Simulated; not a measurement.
# Atomic motion in the optical modes of LaSb

LaSb (space group P6₃/mmc, No. 194). Drawn are two of the zone-centre modes. The arrows give direction and relative size of each atom's displacement. Modes computed with PBEsol by linear response (a plane-wave cutoff of 1497 eV and 10 × 10 × 6 k-points), at the computed lattice constants.

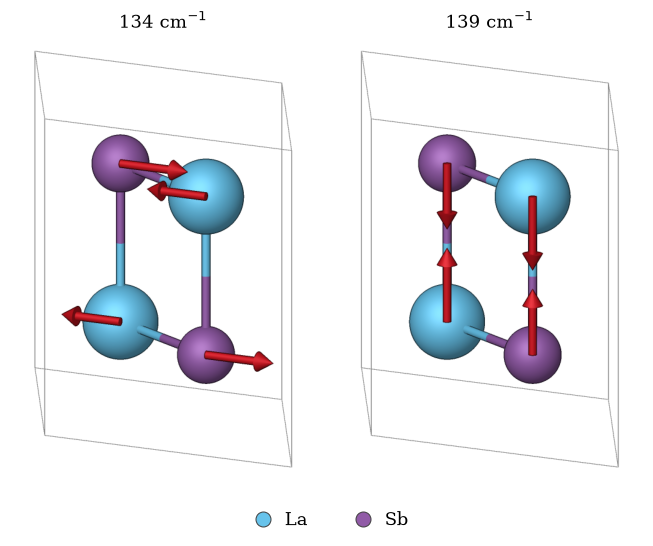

- The mode at 134 cm⁻¹ is twofold, so the motion can also point elsewhere; in it Sb has 53 % of the kinetic energy.
- The mode at 139 cm⁻¹: La has 59 % of the kinetic energy.

The structure was drawn up for calculations; no measured crystal of this kind stands behind it.

Measured cost: 17 min on 4 threads of AMD EPYC 7R43 (Zen 3), shared host (DFPT phonons, PBEsol, LaSb, 4 atoms, k-mesh 10×10×6, cutoff 1496.6 eV).
